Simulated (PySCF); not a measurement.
## Single-point calculation, with input and output: CS

The run: single-point calculation of CS (carbon monosulfide), SMILES [C-]#[S+]. Method and program: QCISD(T)/STO-6G, RHF (PySCF 2.14.0).

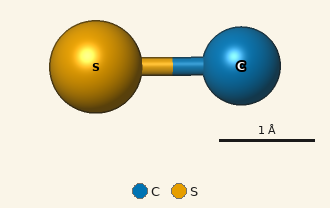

Fig. 1: The input geometry (ball-and-stick view, seen at a tilt).

**The input (input.py)**
```python
# carbon monosulfide
from pyscf import gto, scf, cc

mol = gto.M(
    atom='input.xyz',
    max_memory=1860,
    charge=0,
    basis='sto-6g',
    verbose=3,
    spin=0,
)

mf = scf.RHF(mol)
mf.conv_tol = 1e-10
mf.kernel()
if not mf.converged:
    mf = mf.newton().run(mf.mo_coeff, mf.mo_occ)

mycc = cc.QCISD(mf, frozen=6)
mycc.kernel()
e_t = mycc.qcisd_t()
energy = mycc.e_tot + e_t
print(f'total energy: {energy:.8f} hartree')
```

**File input.xyz**
```
2

C      0.000000     0.000000     0.000000
S      0.000000     0.000000     1.534941
```

Run on 1 thread of Arm Neoverse V1, 24 GiB of memory available, shared host.

Command:
```bash
OMP_NUM_THREADS=1 python input.py
```

**What the program printed**
```
converged SCF energy = -433.834621183563
E(QCISD) = -433.9643911603392  E_corr = -0.1297699767761914
QCISD(T) correction = -0.00448891358684042
total energy: -433.96888007 hartree
```

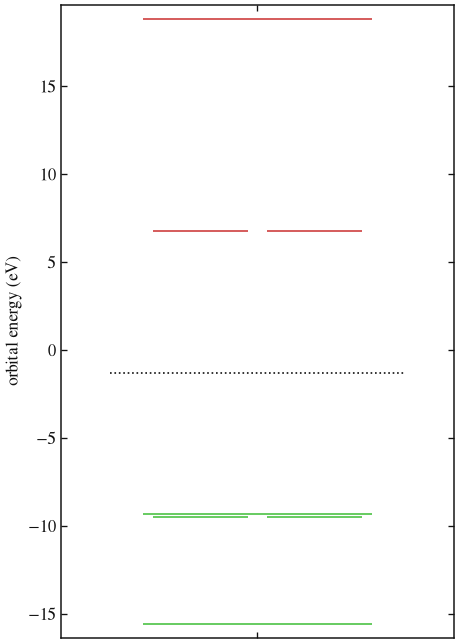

Fig. 2: Orbital energies near the frontier (SCF reference); the dotted line parts filled from empty levels, and levels within 0.02 eV of each other stand side by side. Highest filled −9.33 eV, lowest empty 6.74 eV, 16.07 eV apart.

**Results in brief**

- outcome: converged
- total energy: −433.968880 hartree
- SCF energy: −433.834621 hartree
- correlation energy: −0.134259 hartree
- (T) correction: −0.004489 hartree
- basis functions: 14
- T1 diagnostic: 0.033
- HOMO of the SCF reference: −9.33 eV
- LUMO of the SCF reference: 6.74 eV
- wall time: 0.8 s
- peak memory: 0.1 GiB

**Remarks**

The record of the run, not the program, notes: large T1 diagnostic.
